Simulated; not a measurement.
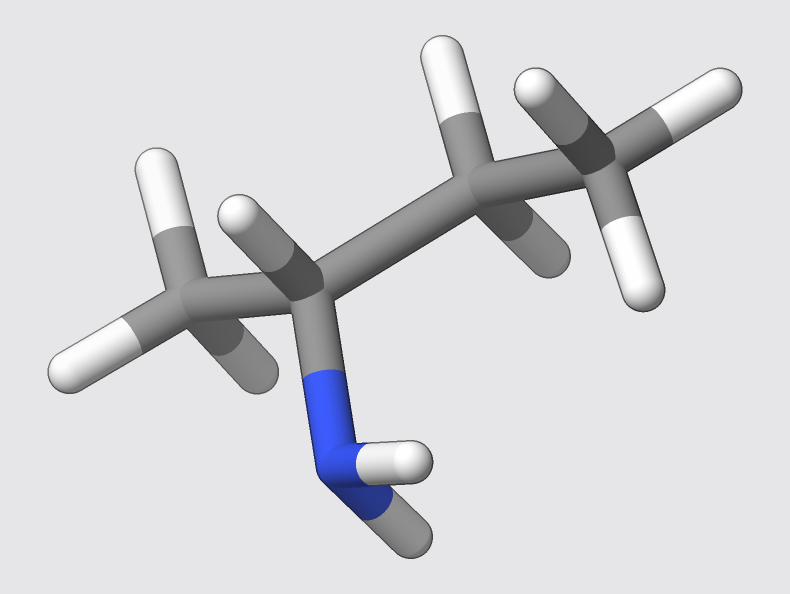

The picture shows a molecular structure as a stick model. Colours: carbon grey, nitrogen blue, hydrogen white.

The geometry was computed by an optimisation with PBE-D4/def2-SVP. No frequency run is at hand to confirm it as a minimum.

Identify the structure.

The molecule is C4H11N. SMILES: `CC[C@@H](C)N`. It has no ring. Among its groups: primary amine. The point group is C1. Coordination: 4 C tetrahedral; 1 N trigonal pyramidal.

Cost: a run of the calculation behind this (16 atoms in its input) took 8.5 s of wall time on 4 threads of Intel Xeon Platinum 8375C. The host was shared, so the time is rough. The program was a development build.
